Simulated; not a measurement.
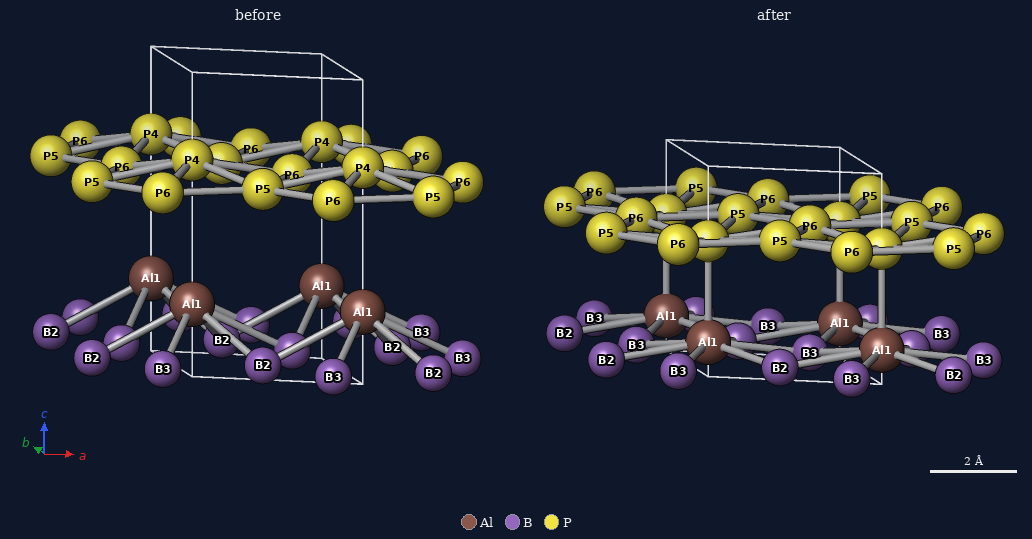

The structure of solid AlB$_{2}$P$_{3}$ (a generated structure, set up in P6mm) (coarse preliminary run) before (left) and after (right) a relaxation, at one scale.

A ball-and-stick model of the cell of the calculation, seen slightly off an axis.

All numbers below come from DFT PBE, scalar-relativistic, plane waves, PAW.

Input file:
```yaml
crystal:
  lattice:
    - [4.1434002, 0.0, 0.0]
    - [-2.0717001, 3.58828983, 0.0]
    - [0.0, 0.0, 7.16019454]
  atoms:
    - { symbol: Al, position: [0.0, 0.0, 0.23777629] }
    - { symbol: B, position: [0.33333333, 0.66666667, 0.07323917] }
    - { symbol: B, position: [0.66666667, 0.33333333, 0.07323917] }
    - { symbol: P, position: [0.0, 0.0, 0.71165966] }
    - { symbol: P, position: [0.33333333, 0.66666667, 0.65197163] }
    - { symbol: P, position: [0.66666667, 0.33333333, 0.65197163] }
basis:
  ecutwfc: 420
kpoints:
  mp_grid: { grid: [6, 6, 4] }
hamiltonian:
  xc: pbe
scf:
  occupations: { method: gaussian, width: 0.1 }
  lower_state_search: "off"
output:
  forces: true
  stress: true
  eigenvalues: true
relax:
  adjacent_minimum: "off"
  f_tol: 0.04
  max_steps: 70
  cell: { stress_tol: 0.4 }
```

Command:
```bash
dft run input.yaml --threads 1 --pin off --max-ram 2560MiB --backend cpu --events-out ev --progress --plain --runs-dir out
```

**What changed between the two?**

The atom that moves furthest relative to the cell is Al1 (0.37 Å along −c). Largest moves by element: Al 0.37 Å, P 0.33 Å, B 0.12 Å. Cell: a = b 4.143 → 4.216 Å (+1.7 %), c 7.160 → 4.953 Å (−30.8 %). Volume −28.4 %. Among the contacts that change: Al1–P4 3.767 → 2.573 Å, B2–P5 3.016 → 1.973 Å, Al1–P4 (another image) 3.393 → 2.380 Å, Al1–B2 2.667 → 2.456 Å. New near contacts form, among them: Al1–P4 (3.39 → 2.38 Å), Al1–P4 (3.77 → 2.57 Å), B2–P5 (3.02 → 1.97 Å), B3–P6 (3.02 → 1.97 Å). Bond angles that change, for instance: P5–P4–P6 159.7° → 167.4°, P4–P6–P5 169.9° → 173.7°. The space group stays P6mm (No. 183). The energy falls by 685 meV per atom in 11 accepted moves (12 points after the start). The largest force component goes from 0.8 to 0.0049 eV/Å. Pressure: −9.64 GPa at the start and −0.08 GPa at the end. At 1 point the geometry stayed and the basis and grid were re-selected for the new cell (energy shift of 0.4 meV per atom at most each time).

The PBE cell relaxation behind this (6 atoms in its input) took 1.7 min on one thread of Intel Xeon at 2.5 GHz (Skylake/Cascade Lake), with a peak memory of 0.37 GiB. The host was shared, so the time is rough. The program was a development build.
